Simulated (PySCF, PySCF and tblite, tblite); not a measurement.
# C₅H₁₀OS: conformers and averaged spectra, part 2 of 4

PySCF and tblite. Atoms count from 0. Earlier steps stand in the parts before.

## Step 10: Single-point energy, conformer 2: PBE0/def2-TZVP

Job settings and geometry (Å):

```
{"job": {"xc": "PBE0", "basis": "def2-TZVP", "kind": "sp"}, "charge": 0, "multiplicity": 1}
O      1.028373     2.876095     0.387952
S      0.594932     1.525087     0.879095
C     -1.013104     1.166965     0.086791
C     -1.428934    -0.285780     0.258578
C     -0.469514    -1.258836    -0.420179
C      0.964014    -1.118825     0.083093
C      1.516716     0.286143    -0.099761
H     -0.887061     1.460829    -0.968684
H     -1.719725     1.869712     0.553201
H     -1.492023    -0.518306     1.336407
H     -2.447635    -0.414863    -0.141338
H     -0.489040    -1.085850    -1.510474
H     -0.817488    -2.291731    -0.262809
H      1.009727    -1.388607     1.153086
H      1.621800    -1.831935    -0.439545
H      2.560044     0.380069     0.236904
H      1.461917     0.641867    -1.142229
```

Output:

```text
coarse grid: 14344 points
cycle   1  E = -669.4592686664  dE =  9.937e-01  |g| = 8.859e-01  |ddm| = 3.120e+00
cycle   2  E = -668.7267915762  dE =  7.325e-01  |g| = 2.073e+00  |ddm| = 6.453e+00
cycle   3  E = -669.6029011780  dE = -8.761e-01  |g| = 2.444e-01  |ddm| = 5.615e+00
cycle   4  E = -669.6144359150  dE = -1.153e-02  |g| = 1.199e-01  |ddm| = 2.928e-01
cycle   5  E = -669.6178779415  dE = -3.442e-03  |g| = 1.782e-02  |ddm| = 1.197e-01
cycle   6  E = -669.6179541447  dE = -7.620e-05  |g| = 4.707e-03  |ddm| = 2.814e-02
cycle   7  E = -669.6179592091  dE = -5.064e-06  |g| = 1.284e-03  |ddm| = 7.509e-03
final grid: 132720 points
cycle   8  E = -669.6094272272  dE = -8.093e-05  |g| = 1.135e-02  |ddm| = 8.747e-02
cycle   9  E = -669.6093772761  dE =  4.995e-05  |g| = 1.871e-02  |ddm| = 2.860e-02
cycle  10  E = -669.6094532685  dE = -7.599e-05  |g| = 3.503e-03  |ddm| = 2.183e-02
cycle  11  E = -669.6094554796  dE = -2.211e-06  |g| = 5.736e-04  |ddm| = 4.090e-03
cycle  12  E = -669.6094555534  dE = -7.386e-08  |g| = 1.265e-04  |ddm| = 8.355e-04
cycle  13  E = -669.6094555569  dE = -3.444e-09  |g| = 3.521e-05  |ddm| = 2.424e-04
cycle  14  E = -669.6094555572  dE = -2.951e-10  |g| = 1.007e-05  |ddm| = 7.992e-05
converged SCF energy = -669.6094555572
```

It took 26 s on 1 thread of Arm Neoverse V1, shared host; peak memory 1 GiB.

Key values: HOMO -6.51 eV, LUMO 0.50 eV; dipole 4.62 D.

## Step 11: Shieldings, conformer 3: PBE0/pcSseg-1

Job settings and geometry (Å):

```
{"job": {"xc": "PBE0", "basis": "pcSseg-1", "kind": "nmr", "pop": false}, "charge": 0, "multiplicity": 1}
O      1.326881     2.329382     0.819095
S      1.044361     1.569766    -0.448536
C      1.550084    -0.171106    -0.092665
C      0.542567    -1.206402    -0.555923
C     -0.757282    -1.152368     0.254069
C     -1.157712     0.279913     0.626710
C     -0.770465     1.272607    -0.449390
H      1.681680    -0.158645     1.001280
H      2.538425    -0.298403    -0.557782
H      0.336562    -1.049761    -1.628863
H      0.990306    -2.210730    -0.490236
H     -0.644986    -1.746204     1.175405
H     -1.561906    -1.633681    -0.324833
H     -2.237710     0.337169     0.833792
H     -0.652397     0.601825     1.553193
H     -1.071061     0.966391    -1.464317
H     -1.164342     2.282278    -0.260909
```

Output:

```text
coarse grid: 14344 points
cycle   1  E = -669.1968580822  dE =  1.023e+00  |g| = 8.928e-01  |ddm| = 3.770e+00
cycle   2  E = -668.3359214052  dE =  8.609e-01  |g| = 2.188e+00  |ddm| = 4.173e+00
cycle   3  E = -669.3434053169  dE = -1.007e+00  |g| = 2.462e-01  |ddm| = 3.614e+00
cycle   4  E = -669.3547868220  dE = -1.138e-02  |g| = 1.334e-01  |ddm| = 3.673e-01
cycle   5  E = -669.3591096688  dE = -4.323e-03  |g| = 1.636e-02  |ddm| = 1.374e-01
cycle   6  E = -669.3591739921  dE = -6.432e-05  |g| = 3.670e-03  |ddm| = 2.413e-02
cycle   7  E = -669.3591769548  dE = -2.963e-06  |g| = 1.218e-03  |ddm| = 5.838e-03
final grid: 132720 points
cycle   8  E = -669.4159594052  dE = -4.322e-05  |g| = 1.175e-02  |ddm| = 3.754e-02
cycle   9  E = -669.4158966446  dE =  6.276e-05  |g| = 2.063e-02  |ddm| = 3.145e-02
cycle  10  E = -669.4159896515  dE = -9.301e-05  |g| = 3.030e-03  |ddm| = 2.280e-02
cycle  11  E = -669.4159914497  dE = -1.798e-06  |g| = 3.588e-04  |ddm| = 2.817e-03
cycle  12  E = -669.4159914795  dE = -2.972e-08  |g| = 8.025e-05  |ddm| = 4.834e-04
cycle  13  E = -669.4159914807  dE = -1.280e-09  |g| = 2.936e-05  |ddm| = 1.048e-04
cycle  14  E = -669.4159914809  dE = -2.037e-10  |g| = 6.063e-06  |ddm| = 3.300e-05
converged SCF energy = -669.4159914809

GIAO shielding tensors (ppm)
atom      isotropic    diamagn.    paramagn.     s11        s22        s33       span
  0 O      269.411     396.832    -127.422    100.509    237.976    469.746    369.237
  1 S      198.047    1051.489    -853.441     31.039    119.441    443.662    412.623
  2 C      129.039     252.993    -123.955     80.434    138.839    167.844     87.409
  3 C      167.242     247.762     -80.520    159.690    167.281    174.754     15.064
  4 C      161.909     245.553     -83.644    153.895    164.985    166.847     12.952
  5 C      172.077     247.671     -75.594    162.625    166.910    186.694     24.069
  6 C      136.123     253.621    -117.499    105.648    137.568    165.152     59.504
  7 H       29.424      30.962      -1.537     27.266     27.528     33.478      6.212
  8 H       28.090      29.502      -1.412     24.456     27.065     32.749      8.293
  9 H       30.290      30.477      -0.188     26.602     27.722     36.544      9.942
 10 H       29.723      28.974       0.748     24.450     27.320     37.398     12.947
 11 H       29.543      29.692      -0.150     24.664     27.589     36.374     11.710
 12 H       29.774      29.639       0.135     24.693     27.777     36.853     12.160
 13 H       29.637      29.334       0.302     24.035     27.337     37.538     13.503
 14 H       28.865      30.586      -1.721     24.970     27.414     34.210      9.240
 15 H       29.154      30.807      -1.653     25.790     27.568     34.104      8.314
 16 H       29.141      29.764      -0.623     25.176     27.164     35.084      9.908
```

Wall time 24 s (1 thread of Arm Neoverse V1, shared host); peak memory 0.92 GiB.

This run: HOMO -6.40 eV, LUMO 0.86 eV; dipole 4.32 D.

## Step 12: Single-point energy, conformer 3: PBE0/def2-TZVP

The job, as its differences from that of step 11:

```diff
@@ -1,2 +1,2 @@
-{"job": {"xc": "PBE0", "basis": "pcSseg-1", "kind": "nmr", "pop": false}, "charge": 0, "multiplicity": 1}
+{"job": {"xc": "PBE0", "basis": "def2-TZVP", "kind": "sp"}, "charge": 0, "multiplicity": 1}
 O      1.326881     2.329382     0.819095
```

Output:

```text
coarse grid: 14344 points
cycle   1  E = -669.4474710355  dE =  9.852e-01  |g| = 8.987e-01  |ddm| = 3.154e+00
cycle   2  E = -668.5998803132  dE =  8.476e-01  |g| = 2.191e+00  |ddm| = 5.389e+00
cycle   3  E = -669.5960956440  dE = -9.962e-01  |g| = 2.429e-01  |ddm| = 4.773e+00
cycle   4  E = -669.6066097759  dE = -1.051e-02  |g| = 1.355e-01  |ddm| = 3.129e-01
cycle   5  E = -669.6110010222  dE = -4.391e-03  |g| = 2.006e-02  |ddm| = 1.163e-01
cycle   6  E = -669.6110986904  dE = -9.767e-05  |g| = 4.341e-03  |ddm| = 2.742e-02
cycle   7  E = -669.6111027503  dE = -4.060e-06  |g| = 1.334e-03  |ddm| = 5.731e-03
final grid: 132720 points
cycle   8  E = -669.6020621942  dE = -9.716e-05  |g| = 1.166e-02  |ddm| = 1.329e-01
cycle   9  E = -669.6020090464  dE =  5.315e-05  |g| = 1.927e-02  |ddm| = 2.809e-02
cycle  10  E = -669.6020898173  dE = -8.077e-05  |g| = 3.479e-03  |ddm| = 1.982e-02
cycle  11  E = -669.6020919883  dE = -2.171e-06  |g| = 6.509e-04  |ddm| = 3.517e-03
cycle  12  E = -669.6020920840  dE = -9.570e-08  |g| = 1.355e-04  |ddm| = 8.024e-04
cycle  13  E = -669.6020920878  dE = -3.777e-09  |g| = 3.852e-05  |ddm| = 2.226e-04
cycle  14  E = -669.6020920881  dE = -3.511e-10  |g| = 1.047e-05  |ddm| = 6.678e-05
converged SCF energy = -669.6020920881
```

Wall time 26 s (1 thread of Arm Neoverse V1, shared host); peak memory 0.99 GiB.

Key values: HOMO -6.48 eV, LUMO 0.65 eV; dipole 4.25 D.

## Step 13: Boltzmann average: properties at PBE0/pcSseg-1

Job settings and geometry (Å):

```
{"job": {"study": "conf", "smiles": "O=S1CCCCC1", "search": {"seed": 7058, "n_embed": 90, "ff_keep": 14, "window": 4.0, "nmax": 5, "temps": [180, 230, 298.15, 330, 400], "t_ref": 298.15, "order": 0.002, "geom": true}, "level": {"nmr": {"xc": "PBE0", "basis": "pcSseg-1"}, "sp": {"xc": "PBE0", "basis": "def2-TZVP"}}, "kind": "conf"}, "charge": 0, "multiplicity": 1}
O      0.935094     2.177805    -0.566113
S      0.942386     1.459299     0.759328
C     -0.794209     0.945753     1.053674
C     -1.373685     0.283666    -0.182831
C     -0.662550    -1.016699    -0.546644
C      0.831092    -0.823975    -0.793115
C      1.554367    -0.233354     0.403085
H     -1.320495     1.877709     1.309289
H     -0.795646     0.292170     1.942189
H     -2.449334     0.103307    -0.024832
H     -1.283757     1.001678    -1.014993
H     -1.128639    -1.448715    -1.446373
H     -0.809467    -1.755341     0.263339
H      1.303488    -1.782258    -1.063500
H      0.981596    -0.137051    -1.642569
H      1.431721    -0.825498     1.325601
H      2.631039    -0.106465     0.214555
```

Output:

```text
conformer  sym    E(xTB)   E(DFT)   G(298.15 K)  weight  dipole/D
    1     Cs      0.000    0.000    0.000   0.7221    3.836
    2     Cs      0.908    0.760    0.566   0.2776    4.622
    3     C1      3.949    5.222    4.642   0.0003    4.253

mean shielding (ppm) by class
class atoms           180 K      230 K   298.15 K      330 K      400 K
  0 O  0            289.318    286.896    284.348    283.408    281.752
  1 S  1            225.085    222.853    220.503    219.633    218.093
  2 C  2,6          132.809    132.295    131.754    131.556    131.211
  3 C  3,5          167.252    166.686    166.092    165.874    165.499
  4 C  4            156.987    157.023    157.061    157.077    157.109
  5 H  7,16          28.852     28.874     28.897     28.906     28.921
  6 H  8,15          29.288     29.218     29.145     29.118     29.071
  7 H  9,13           29.93     29.927     29.925     29.924     29.923
  8 H  10,14         28.684     28.742     28.802     28.825     28.864
  9 H  11            29.753     29.781     29.811     29.822     29.841
 10 H  12            30.106     30.086     30.064     30.056     30.042
```

The search (ETKDG and KDG, MMFF94s, GFN2-xTB) embedded 90 structures, kept 5 distinct ones after the force field and 5 after xTB; 3 were carried on (window 4.0 kcal/mol at the search's own energies). Energies: PBE0/def2-TZVP with D3(BJ).

The conformers at 298 K:

```
no.  group  mirror pair  ΔE xTB  ΔE DFT    ΔG  weight (%)  μ (D)     A, B, C (GHz)
  1     Cs           no    0.00    0.00  0.00        72.2   3.84  3.19, 2.19, 1.74
  2     Cs           no    0.91    0.76  0.57        27.8   4.62  3.93, 1.85, 1.40
  3     C1          yes    3.95    5.22  4.64         0.0   4.25  3.63, 1.95, 1.55
```

Energies in kcal/mol. ΔG holds xTB vibrations and rotation, symmetry numbers and mirror pairs.

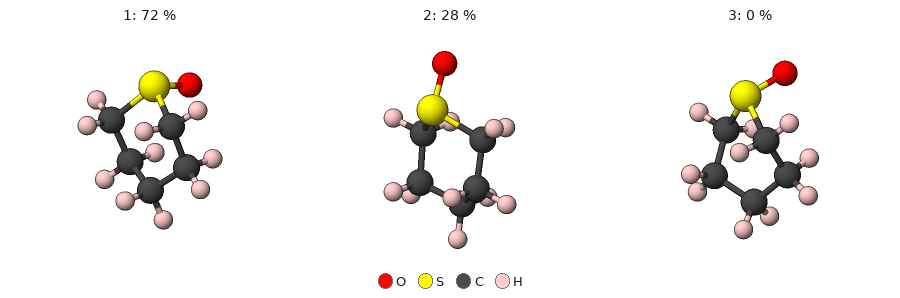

Conformers, most populated first.

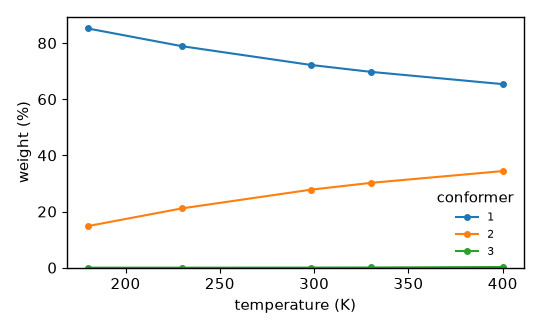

Weights against temperature.

How the weights hang on the way they are made:

```
                                  scheme    1   2   3  mean μ (D)
                         DFT free energy   72  28   0        4.05
            DFT energy, symmetry counted   78  22   0        4.01
                        DFT energy alone   78  22   0        4.01
            xTB energy, symmetry counted   82  18   0        3.98
                         xTB free energy   77  23   0        4.02
                   lowest conformer only  100   0   0        3.84
                           equal weights   33  33  33        4.24
conformers found from three starts alone  100   0   0        3.84
```

Shifts against references run at the same level (33S CS2 496, 13C TMS 184.4, 1H TMS 31.27, 17O H2O 334.6 ppm of shielding), by class of atoms, at 298 K:

```
   atoms                         environment  no. 1  no. 2  no. 3  average
  C2, C6                 sp3 CH2 bonded to S   50.4   58.5   51.8     52.7
      C4                   sp3 CH2 in a ring   27.5   26.9   22.5     27.3
  C3, C5                   sp3 CH2 in a ring   15.8   24.8   14.7     18.3
H10, H14    hydrogen on an sp3 CH2 in a ring   2.72   1.81   1.97     2.46
 H7, H16  hydrogen on an sp3 CH2 bonded to S   2.47   2.12   1.98     2.37
 H8, H15  hydrogen on an sp3 CH2 bonded to S   1.82   2.91   2.64     2.12
     H11    hydrogen on an sp3 CH2 in a ring   1.58   1.13   1.72     1.46
 H9, H13    hydrogen on an sp3 CH2 in a ring   1.33   1.37   1.30     1.34
     H12    hydrogen on an sp3 CH2 in a ring   1.11   1.44   1.49     1.20
      O0                          S=O oxygen   39.6   77.9   65.1     50.2
      S1                    sulfoxide sulfur    265    301    298      275
```

Effective distances for nuclear Overhauser effects, ⟨r⁻⁶⟩^(−1/6) over all pairs of two classes (Å): H11···H12 1.77; H9···H10 1.98; H7···H8 2.00; H9···H12 2.49; H10···H11 2.49; H9···H11 2.58; H7···H10 2.79; H8···H12 2.79.

## Step 14: Shieldings, conformer 1: PBE0/pcSseg-1

Job settings and geometry (Å):

```
{"job": {"xc": "PBE0", "basis": "pcSseg-1", "kind": "nmr", "pop": false}, "charge": 0, "multiplicity": 1}
O      0.935094     2.177805    -0.566113
S      0.942386     1.459299     0.759328
C     -0.794209     0.945753     1.053674
C     -1.373685     0.283666    -0.182831
C     -0.662550    -1.016699    -0.546644
C      0.831092    -0.823975    -0.793115
C      1.554367    -0.233354     0.403085
H     -1.320495     1.877709     1.309289
H     -0.795646     0.292170     1.942189
H     -2.449334     0.103307    -0.024832
H     -1.283757     1.001678    -1.014993
H     -1.128639    -1.448715    -1.446373
H     -0.809467    -1.755341     0.263339
H      1.303488    -1.782258    -1.063500
H      0.981596    -0.137051    -1.642569
H      1.431721    -0.825498     1.325601
H      2.631039    -0.106465     0.214555
```

Output:

```text
coarse grid: 14344 points
cycle   1  E = -669.2057516516  dE =  1.033e+00  |g| = 8.946e-01  |ddm| = 3.752e+00
cycle   2  E = -668.3528884520  dE =  8.529e-01  |g| = 2.184e+00  |ddm| = 4.548e+00
cycle   3  E = -669.3557449309  dE = -1.003e+00  |g| = 2.310e-01  |ddm| = 3.952e+00
cycle   4  E = -669.3653818430  dE = -9.637e-03  |g| = 1.309e-01  |ddm| = 3.623e-01
cycle   5  E = -669.3695443369  dE = -4.162e-03  |g| = 1.611e-02  |ddm| = 1.441e-01
cycle   6  E = -669.3696065131  dE = -6.218e-05  |g| = 2.937e-03  |ddm| = 2.264e-02
cycle   7  E = -669.3696082111  dE = -1.698e-06  |g| = 1.223e-03  |ddm| = 4.744e-03
final grid: 132720 points
cycle   8  E = -669.4255216318  dE = -2.920e-05  |g| = 1.128e-02  |ddm| = 2.914e-02
cycle   9  E = -669.4254679325  dE =  5.370e-05  |g| = 1.930e-02  |ddm| = 3.195e-02
cycle  10  E = -669.4255495320  dE = -8.160e-05  |g| = 2.966e-03  |ddm| = 2.297e-02
cycle  11  E = -669.4255512722  dE = -1.740e-06  |g| = 2.844e-04  |ddm| = 2.917e-03
cycle  12  E = -669.4255512906  dE = -1.841e-08  |g| = 7.735e-05  |ddm| = 4.071e-04
cycle  13  E = -669.4255512918  dE = -1.195e-09  |g| = 2.594e-05  |ddm| = 9.772e-05
cycle  14  E = -669.4255512920  dE = -1.614e-10  |g| = 4.811e-06  |ddm| = 2.925e-05
converged SCF energy = -669.4255512920

GIAO shielding tensors (ppm)
atom      isotropic    diamagn.    paramagn.     s11        s22        s33       span
  0 O      294.989     399.451    -104.462     98.060    295.447    491.459    393.399
  1 S      230.310    1051.600    -821.290     48.171    138.611    504.147    455.975
  2 C      134.009     253.529    -119.520    113.112    132.187    156.728     43.616
  3 C      168.585     246.899     -78.314    155.066    162.541    188.148     33.082
  4 C      156.903     246.117     -89.213    152.818    156.459    161.433      8.615
  5 C      168.573     246.894     -78.321    155.077    162.526    188.116     33.038
  6 C      134.019     253.531    -119.512    113.119    132.184    156.755     43.636
  7 H       28.800      29.610      -0.809     24.638     26.935     34.828     10.191
  8 H       29.450      30.930      -1.480     26.504     27.503     34.343      7.839
  9 H       29.936      29.257       0.679     24.248     27.655     37.905     13.657
 10 H       28.547      29.991      -1.443     24.815     27.664     33.163      8.348
 11 H       29.686      29.430       0.257     24.951     27.432     36.676     11.726
 12 H       30.154      30.452      -0.297     26.193     28.430     35.839      9.646
 13 H       29.934      29.255       0.679     24.246     27.654     37.902     13.656
 14 H       28.551      29.991      -1.440     24.826     27.658     33.170      8.344
 15 H       29.451      30.930      -1.479     26.506     27.503     34.344      7.839
 16 H       28.800      29.609      -0.809     24.638     26.936     34.826     10.188
```

It took 24 s on 1 thread of Arm Neoverse V1, shared host; peak memory 0.92 GiB.

In short: HOMO -6.49 eV, LUMO 0.98 eV; dipole 3.89 D.

## Step 15: Single-point energy, conformer 1: PBE0/6-31G*

The job, as its differences from that of step 14:

```diff
@@ -1,2 +1,2 @@
-{"job": {"xc": "PBE0", "basis": "pcSseg-1", "kind": "nmr", "pop": false}, "charge": 0, "multiplicity": 1}
+{"job": {"xc": "PBE0", "basis": "6-31G*", "kind": "sp"}, "charge": 0, "multiplicity": 1}
 O      0.935094     2.177805    -0.566113
```

Output:

```text
coarse grid: 14344 points
cycle   1  E = -669.3571216302  dE =  1.039e+00  |g| = 8.820e-01  |ddm| = 3.881e+00
cycle   2  E = -668.4715919521  dE =  8.855e-01  |g| = 2.189e+00  |ddm| = 4.779e+00
cycle   3  E = -669.5122399521  dE = -1.041e+00  |g| = 2.332e-01  |ddm| = 4.074e+00
cycle   4  E = -669.5227390918  dE = -1.050e-02  |g| = 1.255e-01  |ddm| = 4.047e-01
cycle   5  E = -669.5266870306  dE = -3.948e-03  |g| = 1.465e-02  |ddm| = 1.540e-01
cycle   6  E = -669.5267450889  dE = -5.806e-05  |g| = 2.789e-03  |ddm| = 2.349e-02
cycle   7  E = -669.5267468698  dE = -1.781e-06  |g| = 1.152e-03  |ddm| = 5.110e-03
final grid: 132720 points
cycle   8  E = -669.4548283003  dE = -2.314e-05  |g| = 1.047e-02  |ddm| = 2.708e-02
cycle   9  E = -669.4547896993  dE =  3.860e-05  |g| = 1.656e-02  |ddm| = 3.145e-02
cycle  10  E = -669.4548550518  dE = -6.535e-05  |g| = 2.921e-03  |ddm| = 2.210e-02
cycle  11  E = -669.4548568252  dE = -1.773e-06  |g| = 2.769e-04  |ddm| = 3.410e-03
cycle  12  E = -669.4548568424  dE = -1.727e-08  |g| = 6.087e-05  |ddm| = 3.745e-04
cycle  13  E = -669.4548568432  dE = -7.449e-10  |g| = 2.500e-05  |ddm| = 8.912e-05
converged SCF energy = -669.4548568432
```

Run time: 6.5 s. Hardware: 1 thread of Arm Neoverse V1, shared host; peak memory 0.75 GiB.

This run: HOMO -6.23 eV, LUMO 1.47 eV; dipole 3.75 D.

Single-point energy, conformer 2: PBE0/6-31G*:

Job settings and geometry (Å):

```
{"job": {"xc": "PBE0", "basis": "6-31G*", "kind": "sp"}, "charge": 0, "multiplicity": 1}
O      1.028373     2.876095     0.387952
S      0.594932     1.525087     0.879095
C     -1.013104     1.166965     0.086791
C     -1.428934    -0.285780     0.258578
C     -0.469514    -1.258836    -0.420179
C      0.964014    -1.118825     0.083093
C      1.516716     0.286143    -0.099761
H     -0.887061     1.460829    -0.968684
H     -1.719725     1.869712     0.553201
H     -1.492023    -0.518306     1.336407
H     -2.447635    -0.414863    -0.141338
H     -0.489040    -1.085850    -1.510474
H     -0.817488    -2.291731    -0.262809
H      1.009727    -1.388607     1.153086
H      1.621800    -1.831935    -0.439545
H      2.560044     0.380069     0.236904
H      1.461917     0.641867    -1.142229
```

Output:

```text
coarse grid: 14344 points
cycle   1  E = -669.3602640679  dE =  1.036e+00  |g| = 8.678e-01  |ddm| = 3.899e+00
cycle   2  E = -668.5851323463  dE =  7.751e-01  |g| = 2.075e+00  |ddm| = 5.033e+00
cycle   3  E = -669.5069990420  dE = -9.219e-01  |g| = 2.488e-01  |ddm| = 4.230e+00
cycle   4  E = -669.5201225042  dE = -1.312e-02  |g| = 1.130e-01  |ddm| = 4.271e-01
cycle   5  E = -669.5233139365  dE = -3.191e-03  |g| = 1.426e-02  |ddm| = 1.412e-01
cycle   6  E = -669.5233690598  dE = -5.512e-05  |g| = 3.737e-03  |ddm| = 2.652e-02
cycle   7  E = -669.5233727570  dE = -3.697e-06  |g| = 1.005e-03  |ddm| = 6.920e-03
final grid: 132720 points
cycle   8  E = -669.4529602870  dE = -2.961e-05  |g| = 1.070e-02  |ddm| = 2.973e-02
cycle   9  E = -669.4529170599  dE =  4.323e-05  |g| = 1.731e-02  |ddm| = 3.473e-02
cycle  10  E = -669.4529880337  dE = -7.097e-05  |g| = 3.145e-03  |ddm| = 2.579e-02
cycle  11  E = -669.4529900737  dE = -2.040e-06  |g| = 2.960e-04  |ddm| = 3.879e-03
cycle  12  E = -669.4529900938  dE = -2.011e-08  |g| = 6.299e-05  |ddm| = 4.135e-04
cycle  13  E = -669.4529900946  dE = -8.044e-10  |g| = 2.749e-05  |ddm| = 1.040e-04
converged SCF energy = -669.4529900946
```

It took 6.3 s on 1 thread of Arm Neoverse V1, shared host; peak memory 0.74 GiB.

This run: HOMO -6.17 eV, LUMO 1.32 eV; dipole 4.49 D.

## Step 16: Single-point energy, conformer 3: PBE0/6-31G*

Job settings and geometry (Å):

```
{"job": {"xc": "PBE0", "basis": "6-31G*", "kind": "sp"}, "charge": 0, "multiplicity": 1}
O      1.326881     2.329382     0.819095
S      1.044361     1.569766    -0.448536
C      1.550084    -0.171106    -0.092665
C      0.542567    -1.206402    -0.555923
C     -0.757282    -1.152368     0.254069
C     -1.157712     0.279913     0.626710
C     -0.770465     1.272607    -0.449390
H      1.681680    -0.158645     1.001280
H      2.538425    -0.298403    -0.557782
H      0.336562    -1.049761    -1.628863
H      0.990306    -2.210730    -0.490236
H     -0.644986    -1.746204     1.175405
H     -1.561906    -1.633681    -0.324833
H     -2.237710     0.337169     0.833792
H     -0.652397     0.601825     1.553193
H     -1.071061     0.966391    -1.464317
H     -1.164342     2.282278    -0.260909
```

Output:

```text
coarse grid: 14344 points
cycle   1  E = -669.3481010891  dE =  1.029e+00  |g| = 8.806e-01  |ddm| = 3.874e+00
cycle   2  E = -668.4444048947  dE =  9.037e-01  |g| = 2.203e+00  |ddm| = 4.797e+00
cycle   3  E = -669.4995175389  dE = -1.055e+00  |g| = 2.504e-01  |ddm| = 4.089e+00
cycle   4  E = -669.5120828342  dE = -1.257e-02  |g| = 1.284e-01  |ddm| = 4.311e-01
cycle   5  E = -669.5162175721  dE = -4.135e-03  |g| = 1.525e-02  |ddm| = 1.535e-01
cycle   6  E = -669.5162808575  dE = -6.329e-05  |g| = 3.463e-03  |ddm| = 2.575e-02
cycle   7  E = -669.5162838685  dE = -3.011e-06  |g| = 1.124e-03  |ddm| = 6.229e-03
final grid: 132720 points
cycle   8  E = -669.4453889399  dE = -3.505e-05  |g| = 1.097e-02  |ddm| = 3.462e-02
cycle   9  E = -669.4453411641  dE =  4.778e-05  |g| = 1.803e-02  |ddm| = 3.338e-02
cycle  10  E = -669.4454179595  dE = -7.680e-05  |g| = 3.104e-03  |ddm| = 2.429e-02
cycle  11  E = -669.4454199547  dE = -1.995e-06  |g| = 3.298e-04  |ddm| = 3.609e-03
cycle  12  E = -669.4454199796  dE = -2.483e-08  |g| = 6.184e-05  |ddm| = 4.264e-04
cycle  13  E = -669.4454199804  dE = -7.753e-10  |g| = 2.652e-05  |ddm| = 9.614e-05
converged SCF energy = -669.4454199804
```

Wall time 6.3 s (1 thread of Arm Neoverse V1, shared host); peak memory 0.74 GiB.

Key values: HOMO -6.14 eV, LUMO 1.41 eV; dipole 4.16 D.

(Continued in part 3 of 4.)
